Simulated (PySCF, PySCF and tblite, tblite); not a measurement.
# C₂H₇FSi₂: telling isomers apart by computed NMR, part 2 of 4

PySCF and tblite. Atoms count from 0. Earlier steps stand in the parts before.

## Step 10: GFN2-xTB relaxation, isomer C, conformer 1

What the job is given:

```
{"job": {"xc": "GFN2-xTB", "basis": "xTB", "kind": "relax"}, "charge": 0, "multiplicity": 1}
C      2.342300    -0.030700    -0.429800
C      1.113600    -0.582800    -0.506200
Si    -0.200800    -0.450100     0.774600
Si    -2.057200     0.670900    -0.094700
F     -3.236400     0.734600     1.008700
H      3.051200    -0.177800    -1.229900
H      2.652700     0.585600     0.409000
H      0.861800    -1.193300    -1.350500
H      0.336600     0.266600     1.961200
H     -0.586500    -1.822700     1.206100
H     -2.573900    -0.049900    -1.290400
H     -1.702300     2.048900    -0.484200
```

The log of the run:

```text
step      E/eV     max force
  0    -436.66659    1.853
  1    -436.71584    1.445
  2    -436.74929    0.453
  3    -436.76716    0.415
  4    -436.77828    0.377
  5    -436.78445    0.260
  6    -436.78986    0.176
  7    -436.79485    0.322
  8    -436.79859    0.255
  9    -436.80040    0.097
 10    -436.80119    0.071
 11    -436.80173    0.077
 12    -436.80229    0.077
 13    -436.80290    0.070
 14    -436.80345    0.072
 15    -436.80376    0.044
 16    -436.80388    0.024
 17    -436.80388    0.024
 18    -436.80392    0.021
 19    -436.80405    0.029
 20    -436.80411    0.032
 21    -436.80422    0.023
 22    -436.80427    0.023
 23    -436.80433    0.020
 24    -436.80439    0.023
 25    -436.80447    0.023
 26    -436.80453    0.022
 27    -436.80459    0.021
 28    -436.80464    0.030
 29    -436.80471    0.031
 30    -436.80478    0.021
 31    -436.80483    0.018
 32    -436.80486    0.018
 33    -436.80490    0.017
 34    -436.80493    0.016
 35    -436.80496    0.013
 36    -436.80498    0.013
 37    -436.80500    0.014
 38    -436.80503    0.017
 39    -436.80506    0.015
 40    -436.80509    0.014
 41    -436.80511    0.014
 42    -436.80513    0.015
 43    -436.80516    0.014
 44    -436.80520    0.014
 45    -436.80522    0.012
 46    -436.80523    0.011
 47    -436.80523    0.010
 48    -436.80525    0.009
 49    -436.80525    0.007
 50    -436.80526    0.004
 51    -436.80526    0.005
 52    -436.80526    0.006
 53    -436.80527    0.006
 54    -436.80527    0.005
 55    -436.80527    0.004
```

The energy fell by 0.139 eV, and the atoms moved 0.07 Å (root mean square).

**GFN2-xTB relaxation, isomer C, conformer 2**

What the job is given:

```
{"job": {"xc": "GFN2-xTB", "basis": "xTB", "kind": "relax"}, "charge": 0, "multiplicity": 1}
C      2.306500    -0.767900     0.073600
C      1.020700    -0.773600    -0.354300
Si    -0.044800     0.690900    -0.567200
Si    -2.117000     0.402400     0.437600
F     -2.844300    -0.915900    -0.127000
H      2.852300    -1.692700     0.167400
H      2.822400     0.156200     0.324900
H      0.558500    -1.718900    -0.588900
H     -0.216800     0.937200    -2.027500
H      0.624300     1.888400     0.005100
H     -2.999600     1.568400     0.200400
H     -1.961100     0.224800     1.918400
```

The log of the run:

```text
step      E/eV     max force
  0    -436.62542    2.451
  1    -436.69005    1.812
  2    -436.72566    0.441
  3    -436.73817    0.377
  4    -436.75324    0.335
  5    -436.75884    0.270
  6    -436.76526    0.186
  7    -436.76974    0.285
  8    -436.77370    0.209
  9    -436.77549    0.118
 10    -436.77637    0.082
 11    -436.77699    0.077
 12    -436.77772    0.080
 13    -436.77851    0.070
 14    -436.77923    0.071
 15    -436.77971    0.061
 16    -436.77997    0.038
 17    -436.77997    0.038
 18    -436.78006    0.032
 19    -436.78031    0.047
 20    -436.78043    0.040
 21    -436.78062    0.033
 22    -436.78070    0.031
 23    -436.78081    0.037
 24    -436.78093    0.045
 25    -436.78106    0.035
 26    -436.78115    0.025
 27    -436.78123    0.025
 28    -436.78131    0.030
 29    -436.78140    0.028
 30    -436.78146    0.021
 31    -436.78151    0.019
 32    -436.78156    0.022
 33    -436.78161    0.030
 34    -436.78166    0.026
 35    -436.78169    0.013
 36    -436.78172    0.013
 37    -436.78175    0.020
 38    -436.78180    0.026
 39    -436.78186    0.025
 40    -436.78191    0.022
 41    -436.78196    0.022
 42    -436.78203    0.030
 43    -436.78213    0.043
 44    -436.78228    0.045
 45    -436.78243    0.039
 46    -436.78256    0.037
 47    -436.78270    0.037
 48    -436.78289    0.052
 49    -436.78311    0.050
 50    -436.78330    0.034
 51    -436.78344    0.033
 52    -436.78358    0.033
 53    -436.78378    0.045
 54    -436.78407    0.043
 55    -436.78435    0.035
 56    -436.78450    0.029
 57    -436.78462    0.035
 58    -436.78473    0.048
 59    -436.78489    0.038
 60    -436.78503    0.022
 61    -436.78515    0.021
 62    -436.78529    0.036
 63    -436.78547    0.044
 64    -436.78566    0.037
 65    -436.78584    0.024
 66    -436.78589    0.020
 67    -436.78593    0.021
 68    -436.78601    0.024
 69    -436.78609    0.028
 70    -436.78616    0.021
 71    -436.78620    0.016
 72    -436.78624    0.019
 73    -436.78627    0.014
 74    -436.78629    0.011
 75    -436.78630    0.008
 76    -436.78631    0.009
 77    -436.78632    0.012
 78    -436.78634    0.014
 79    -436.78636    0.012
 80    -436.78638    0.012
 81    -436.78639    0.009
 82    -436.78640    0.006
 83    -436.78641    0.006
 84    -436.78641    0.008
 85    -436.78642    0.008
 86    -436.78642    0.006
 87    -436.78643    0.004
 88    -436.78643    0.004
 89    -436.78643    0.006
 90    -436.78643    0.006
 91    -436.78644    0.005
 92    -436.78644    0.004
```

Gain 0.161 eV; displacement 0.21 Å root mean square.

## Step 11: Shieldings, isomer C, conformer 1: KT3/pcSseg-1 in water

What the job is given:

```
{"job": {"xc": "KT3", "basis": "pcSseg-1", "solvent": "water", "kind": "nmr", "pop": false}, "charge": 0, "multiplicity": 1}
C      2.334314    -0.046564    -0.433713
C      1.142528    -0.617276    -0.503994
Si    -0.213253    -0.443742     0.790439
Si    -2.006893     0.668913    -0.143510
F     -3.174506     0.723242     0.973601
H      3.087359    -0.163368    -1.198917
H      2.614680     0.568848     0.406011
H      0.921083    -1.227513    -1.372840
H      0.358896     0.246438     1.956555
H     -0.561977    -1.804775     1.234857
H     -2.680881     0.014746    -1.263138
H     -1.820153     2.080366    -0.471377
```

The log of the run:

```text
coarse grid: 10848 points
cycle   1  E = -766.1296097170  dE =  2.150e-01  |g| = 7.882e-01  |ddm| = 3.097e+00
cycle   2  E = -765.8413366408  dE =  2.883e-01  |g| = 1.510e+00  |ddm| = 2.199e+00
cycle   3  E = -766.2396063600  dE = -3.983e-01  |g| = 1.330e-01  |ddm| = 1.699e+00
cycle   4  E = -766.2426804414  dE = -3.074e-03  |g| = 6.444e-02  |ddm| = 1.828e-01
cycle   5  E = -766.2437428663  dE = -1.062e-03  |g| = 1.232e-02  |ddm| = 6.686e-02
cycle   6  E = -766.2437632754  dE = -2.041e-05  |g| = 8.351e-03  |ddm| = 1.539e-02
cycle   7  E = -766.2437814805  dE = -1.821e-05  |g| = 1.698e-03  |ddm| = 6.846e-03
cycle   8  E = -766.2437821522  dE = -6.717e-07  |g| = 3.293e-04  |ddm| = 2.050e-03
final grid: 95480 points
cycle   9  E = -766.3206615147  dE = -1.155e-04  |g| = 2.855e-02  |ddm| = 3.547e-02
cycle  10  E = -766.3204653478  dE =  1.962e-04  |g| = 4.479e-02  |ddm| = 5.402e-02
cycle  11  E = -766.3207587328  dE = -2.934e-04  |g| = 4.762e-03  |ddm| = 3.818e-02
cycle  12  E = -766.3207615834  dE = -2.851e-06  |g| = 7.707e-04  |ddm| = 4.064e-03
cycle  13  E = -766.3207617574  dE = -1.740e-07  |g| = 2.837e-04  |ddm| = 9.674e-04
cycle  14  E = -766.3207617783  dE = -2.083e-08  |g| = 6.148e-05  |ddm| = 2.517e-04
cycle  15  E = -766.3207617791  dE = -8.463e-10  |g| = 2.081e-05  |ddm| = 6.708e-05
converged SCF energy = -766.3207617791

GIAO shielding tensors (ppm)
atom      isotropic    diamagn.    paramagn.     s11        s22        s33       span
  0 C       51.123     253.036    -201.913    -60.711     56.560    157.521    218.232
  1 C       62.914     261.062    -198.148    -38.954     52.587    175.110    214.064
  2 Si     436.428     883.912    -447.485    396.014    433.588    479.681     83.666
  3 Si     357.292     878.525    -521.233    280.615    334.104    457.158    176.544
  4 F      427.012     466.213     -39.201    373.958    445.473    461.605     87.647
  5 H       25.438      29.054      -3.616     22.271     24.934     29.108      6.837
  6 H       25.600      31.780      -6.180     22.282     25.114     29.405      7.122
  7 H       25.742      32.147      -6.405     24.500     24.992     27.735      3.235
  8 H       27.601      30.722      -3.122     25.000     26.251     31.552      6.552
  9 H       27.363      29.687      -2.324     24.671     25.601     31.817      7.146
 10 H       26.107      28.950      -2.843     22.805     25.464     30.052      7.247
 11 H       26.182      29.199      -3.018     23.029     25.598     29.918      6.890
```

Run time: 6.5 s. Hardware: 1 thread of Arm Neoverse V2, shared host.

In short: HOMO -6.64 eV, LUMO -1.62 eV; dipole 2.66 D.

## Step 12: Single-point energy, isomer C, conformer 1: B3LYP/def2-SVP in water

Changed since step 11:

```diff
@@ -1,2 +1,2 @@
-{"job": {"xc": "KT3", "basis": "pcSseg-1", "solvent": "water", "kind": "nmr", "pop": false}, "charge": 0, "multiplicity": 1}
+{"job": {"xc": "B3LYP", "basis": "def2-SVP", "solvent": "water", "kind": "sp"}, "charge": 0, "multiplicity": 1}
 C      2.334314    -0.046564    -0.433713
```

The log of the run:

```text
coarse grid: 10848 points
cycle   1  E = -758.8141333633  dE =  1.885e-01  |g| = 6.354e-01  |ddm| = 3.307e+00
cycle   2  E = -758.7229790261  dE =  9.115e-02  |g| = 9.790e-01  |ddm| = 1.394e+00
cycle   3  E = -758.8919009757  dE = -1.689e-01  |g| = 6.524e-02  |ddm| = 8.690e-01
cycle   4  E = -758.8926833782  dE = -7.824e-04  |g| = 2.922e-02  |ddm| = 8.900e-02
cycle   5  E = -758.8929132362  dE = -2.299e-04  |g| = 3.269e-03  |ddm| = 2.969e-02
cycle   6  E = -758.8929149566  dE = -1.720e-06  |g| = 2.337e-03  |ddm| = 4.828e-03
final grid: 95480 points
cycle   7  E = -758.9932156123  dE = -9.775e-06  |g| = 5.445e-03  |ddm| = 1.401e-02
cycle   8  E = -758.9932032396  dE =  1.237e-05  |g| = 8.866e-03  |ddm| = 1.267e-02
cycle   9  E = -758.9932234042  dE = -2.016e-05  |g| = 7.544e-04  |ddm| = 7.701e-03
cycle  10  E = -758.9932235584  dE = -1.542e-07  |g| = 1.062e-04  |ddm| = 7.465e-04
cycle  11  E = -758.9932235610  dE = -2.637e-09  |g| = 4.362e-05  |ddm| = 1.526e-04
cycle  12  E = -758.9932235613  dE = -3.283e-10  |g| = 1.322e-05  |ddm| = 4.525e-05
converged SCF energy = -758.9932235613
```

Wall time 3.5 s (1 thread of Arm Neoverse V2, shared host).

This run: HOMO -7.42 eV, LUMO -0.77 eV; dipole 2.64 D.

## Step 13: Shieldings, isomer C, conformer 2: KT3/pcSseg-1 in water

What the job is given:

```
{"job": {"xc": "KT3", "basis": "pcSseg-1", "solvent": "water", "kind": "nmr", "pop": false}, "charge": 0, "multiplicity": 1}
C      2.204400    -0.779213     0.192127
C      1.058625    -0.778555    -0.471261
Si    -0.061934     0.719932    -0.693034
Si    -2.009872     0.467206     0.520581
F     -2.809943    -0.807791    -0.072432
H      2.809028    -1.665514     0.314657
H      2.594979     0.118832     0.643571
H      0.717812    -1.713610    -0.902482
H     -0.304410     0.868278    -2.137691
H      0.671534     1.915969    -0.253647
H     -2.995791     1.536726     0.389709
H     -1.873229     0.117054     1.932452
```

The log of the run:

```text
coarse grid: 10848 points
cycle   1  E = -766.1307251786  dE =  2.124e-01  |g| = 7.885e-01  |ddm| = 3.092e+00
cycle   2  E = -765.8174555306  dE =  3.133e-01  |g| = 1.547e+00  |ddm| = 2.215e+00
cycle   3  E = -766.2411685447  dE = -4.237e-01  |g| = 1.300e-01  |ddm| = 1.721e+00
cycle   4  E = -766.2440330047  dE = -2.864e-03  |g| = 6.479e-02  |ddm| = 1.808e-01
cycle   5  E = -766.2451014673  dE = -1.068e-03  |g| = 1.063e-02  |ddm| = 6.883e-02
cycle   6  E = -766.2451297827  dE = -2.832e-05  |g| = 4.022e-03  |ddm| = 1.443e-02
cycle   7  E = -766.2451324941  dE = -2.711e-06  |g| = 2.134e-03  |ddm| = 4.099e-03
final grid: 95480 points
cycle   8  E = -766.3210848925  dE = -1.154e-04  |g| = 2.805e-02  |ddm| = 3.470e-02
cycle   9  E = -766.3208704071  dE =  2.145e-04  |g| = 4.490e-02  |ddm| = 5.169e-02
cycle  10  E = -766.3211793121  dE = -3.089e-04  |g| = 5.334e-03  |ddm| = 3.686e-02
cycle  11  E = -766.3211830571  dE = -3.745e-06  |g| = 2.400e-03  |ddm| = 5.381e-03
cycle  12  E = -766.3211846476  dE = -1.590e-06  |g| = 2.332e-04  |ddm| = 1.935e-03
cycle  13  E = -766.3211846634  dE = -1.580e-08  |g| = 6.181e-05  |ddm| = 3.405e-04
cycle  14  E = -766.3211846642  dE = -8.572e-10  |g| = 2.003e-05  |ddm| = 7.124e-05
converged SCF energy = -766.3211846642

GIAO shielding tensors (ppm)
atom      isotropic    diamagn.    paramagn.     s11        s22        s33       span
  0 C       51.487     253.304    -201.816    -59.613     56.186    157.889    217.502
  1 C       60.967     260.724    -199.757    -42.588     50.458    175.031    217.619
  2 Si     438.152     883.948    -445.797    398.270    435.311    480.874     82.604
  3 Si     352.116     879.132    -527.016    266.716    336.509    453.124    186.409
  4 F      430.838     470.488     -39.649    375.926    447.910    468.679     92.753
  5 H       25.314      29.142      -3.828     22.157     24.848     28.936      6.779
  6 H       25.562      31.848      -6.287     22.251     25.077     29.358      7.107
  7 H       25.399      32.214      -6.815     23.997     24.623     27.577      3.580
  8 H       27.404      29.598      -2.193     24.612     25.560     32.041      7.429
  9 H       27.895      30.587      -2.693     25.076     26.594     32.014      6.938
 10 H       26.100      28.089      -1.989     22.737     25.251     30.312      7.575
 11 H       26.129      29.334      -3.205     22.969     25.278     30.140      7.171
```

It took 7 s on 1 thread of Arm Neoverse V2, shared host.

In short: HOMO -6.65 eV, LUMO -1.56 eV; dipole 2.13 D.

## Step 14: Single-point energy, isomer C, conformer 2: B3LYP/def2-SVP in water

Changed since step 13:

```diff
@@ -1,2 +1,2 @@
-{"job": {"xc": "KT3", "basis": "pcSseg-1", "solvent": "water", "kind": "nmr", "pop": false}, "charge": 0, "multiplicity": 1}
+{"job": {"xc": "B3LYP", "basis": "def2-SVP", "solvent": "water", "kind": "sp"}, "charge": 0, "multiplicity": 1}
 C      2.204400    -0.779213     0.192127
```

The log of the run:

```text
coarse grid: 10848 points
cycle   1  E = -758.8153128412  dE =  1.852e-01  |g| = 6.356e-01  |ddm| = 3.306e+00
cycle   2  E = -758.7172758590  dE =  9.804e-02  |g| = 9.951e-01  |ddm| = 1.401e+00
cycle   3  E = -758.8933783966  dE = -1.761e-01  |g| = 6.365e-02  |ddm| = 8.816e-01
cycle   4  E = -758.8940937042  dE = -7.153e-04  |g| = 2.967e-02  |ddm| = 8.693e-02
cycle   5  E = -758.8943322755  dE = -2.386e-04  |g| = 2.286e-03  |ddm| = 3.000e-02
cycle   6  E = -758.8943339668  dE = -1.691e-06  |g| = 6.430e-04  |ddm| = 3.638e-03
final grid: 95480 points
cycle   7  E = -758.9938176062  dE = -1.342e-05  |g| = 3.688e-03  |ddm| = 1.429e-02
cycle   8  E = -758.9938159540  dE =  1.652e-06  |g| = 4.616e-03  |ddm| = 8.089e-03
cycle   9  E = -758.9938212741  dE = -5.320e-06  |g| = 5.420e-04  |ddm| = 4.452e-03
cycle  10  E = -758.9938213383  dE = -6.426e-08  |g| = 1.137e-04  |ddm| = 5.082e-04
cycle  11  E = -758.9938213416  dE = -3.306e-09  |g| = 4.398e-05  |ddm| = 1.567e-04
cycle  12  E = -758.9938213421  dE = -4.741e-10  |g| = 1.385e-05  |ddm| = 5.020e-05
converged SCF energy = -758.9938213421
```

Run time: 3.4 s. Hardware: 1 thread of Arm Neoverse V2, shared host.

In short: HOMO -7.42 eV, LUMO -0.71 eV; dipole 2.06 D.

## Step 15: The ensemble, isomer C: properties at KT3/pcSseg-1 in water

What the job is given:

```
{"job": {"study": "conf", "smiles": "C=C[SiH2][SiH2]F", "search": {"seed": 714, "n_embed": 90, "ff_keep": 18, "window": 2.5, "nmax": 6, "temps": [250, 298.15, 350], "t_ref": 298.15, "order": 0.002}, "level": {"nmr": {"xc": "KT3", "basis": "pcSseg-1", "solvent": "water"}, "sp": {"xc": "B3LYP", "basis": "def2-SVP", "solvent": "water"}}, "kind": "conf"}, "charge": 0, "multiplicity": 1}
C      2.204400    -0.779213     0.192127
C      1.058625    -0.778555    -0.471261
Si    -0.061934     0.719932    -0.693034
Si    -2.009872     0.467206     0.520581
F     -2.809943    -0.807791    -0.072432
H      2.809028    -1.665514     0.314657
H      2.594979     0.118832     0.643571
H      0.717812    -1.713610    -0.902482
H     -0.304410     0.868278    -2.137691
H      0.671534     1.915969    -0.253647
H     -2.995791     1.536726     0.389709
H     -1.873229     0.117054     1.932452
```

The log of the run:

```text
conformer  sym    E(xTB)   E(DFT)   G(298.15 K)  weight  dipole/D
    1     C1      0.000    0.386    0.666   0.2453    2.643
    2     C1      0.434    0.000    0.000   0.7547    2.061

mean shielding (ppm) by class
class atoms           250 K   298.15 K      350 K
  0 C  0             51.406     51.398     51.392
  1 C  1             61.402     61.444     61.479
  2 Si 2            437.766    437.729    437.698
  3 Si 3            353.273    353.386    353.478
  4 F  4            429.984      429.9    429.832
  5 H  5             25.341     25.344     25.346
  6 H  6              25.57     25.571     25.572
  7 H  7             25.476     25.483     25.489
  8 H  8,9           27.612     27.608     27.605
  9 H  10,11         26.121     26.122     26.122
```

The search (ETKDG and KDG, MMFF94s, GFN2-xTB) embedded 90 structures, kept 2 distinct ones after the force field and 2 after xTB; 2 were carried on (window 2.5 kcal/mol at the search's own energies). Energies: B3LYP/def2-SVP in water with D3(BJ).

The conformers at 298 K:

```
no.  group  mirror pair  ΔE xTB  ΔE DFT    ΔG  weight (%)  μ (D)  C0–C1–Si2–Si3 (°)  C1–Si2–Si3–F4 (°)     A, B, C (GHz)
  1     C1          yes    0.00    0.39  0.67        24.5   2.64                115                177  8.68, 1.26, 1.18
  2     C1          yes    0.43    0.00  0.00        75.5   2.06               -110                -63  5.78, 1.44, 1.32
```

Energies in kcal/mol. ΔG holds xTB vibrations and rotation, symmetry numbers and mirror pairs.

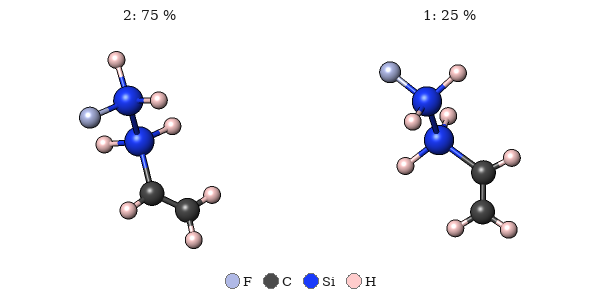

The conformers with their weights.

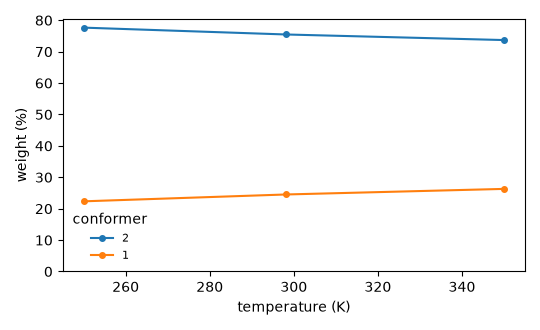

Weights against temperature.

Other ways of weighting, at the same temperature:

```
                      scheme    2   1  mean μ (D)
             DFT free energy   75  25        2.20
DFT energy, symmetry counted   66  34        2.26
            DFT energy alone   66  34        2.26
xTB energy, symmetry counted   32  68        2.45
             xTB free energy   44  56        2.39
       lowest conformer only  100   0        2.06
               equal weights   50  50        2.35
```

Shifts against references run at the same level ($^{13}$C TMS 185.6, $^{29}$Si TMS 361.4, $^{1}$H TMS 31.74 ppm of shielding), by class of atoms, at 298 K:

```
   atoms                            environment      no. 2      no. 1    average
      C0                   terminal =CH2 carbon      134.1      134.4      134.2
      C1                              alkene CH      124.6      122.6      124.1
      H5     hydrogen on a terminal =CH2 carbon       6.42       6.30       6.39
      H7               hydrogen on an alkene CH       6.34       6.00       6.25
      H6     hydrogen on a terminal =CH2 carbon       6.18       6.14       6.17
H10, H11  hydrogen on a silicon bonded to F, Si       5.62       5.59       5.62
  H8, H9  hydrogen on a silicon bonded to C, Si       4.09       4.26       4.13
     Si3           silicon bonded to F, Si, 2 H        9.3        4.1        8.0
     Si2           silicon bonded to C, Si, 2 H      -76.7      -75.0      -76.3
      F4                  fluorine bonded to Si  430.8 (σ)  427.0 (σ)  429.9 (σ)
```

Effective distances for nuclear Overhauser effects, ⟨r⁻⁶⟩^(−1/6) over all pairs of two classes (Å): H5···H6 1.83; H5···H7 2.42; H6···H7 3.04; H6···H8 3.07; H7···H8 3.26; H8···H10 3.90.

## Step 16: GFN2-xTB relaxation, isomer D, conformer 1

What the job is given:

```
{"job": {"xc": "GFN2-xTB", "basis": "xTB", "kind": "relax"}, "charge": 0, "multiplicity": 1}
F     -0.137000    -1.695400     0.517500
C     -0.496300    -0.437000     0.117900
Si    -2.290800    -0.106700     0.001500
C      0.481000     0.453600    -0.141300
Si     2.279000     0.130600    -0.003600
H     -2.969600    -0.293000     1.310900
H     -2.526200     1.304100    -0.442000
H     -2.926300    -1.001000    -0.994100
H      0.253000     1.454200    -0.446900
H      3.001800     1.370800    -0.379100
H      2.682800    -0.948300    -0.947100
H      2.649800    -0.232600     1.380300
```

The log of the run:

```text
step      E/eV     max force
  0    -435.28753    2.253
  1    -435.38507    1.718
  2    -435.42734    0.604
  3    -435.44058    0.338
  4    -435.44864    0.270
  5    -435.45484    0.193
  6    -435.45761    0.136
  7    -435.45886    0.123
  8    -435.46000    0.116
  9    -435.46129    0.117
 10    -435.46225    0.098
 11    -435.46284    0.067
 12    -435.46325    0.078
 13    -435.46360    0.060
 14    -435.46386    0.035
 15    -435.46386    0.035
 16    -435.46396    0.032
 17    -435.46420    0.046
 18    -435.46433    0.051
 19    -435.46462    0.048
 20    -435.46492    0.054
 21    -435.46531    0.053
 22    -435.46574    0.082
 23    -435.46616    0.085
 24    -435.46654    0.052
 25    -435.46686    0.065
 26    -435.46718    0.071
 27    -435.46754    0.062
 28    -435.46792    0.068
 29    -435.46824    0.052
 30    -435.46849    0.054
 31    -435.46867    0.044
 32    -435.46878    0.029
 33    -435.46883    0.018
 34    -435.46885    0.012
 35    -435.46888    0.013
 36    -435.46891    0.016
 37    -435.46894    0.018
 38    -435.46897    0.010
 39    -435.46898    0.009
 40    -435.46899    0.008
 41    -435.46900    0.014
 42    -435.46901    0.017
 43    -435.46903    0.013
 44    -435.46903    0.005
 45    -435.46904    0.004
 46    -435.46904    0.004
 47    -435.46904    0.005
 48    -435.46904    0.004
 49    -435.46904    0.003
```

Relaxing gained 0.182 eV and moved the atoms by 0.08 Å on average (rms).

(Part 2 of 4 ends here.)
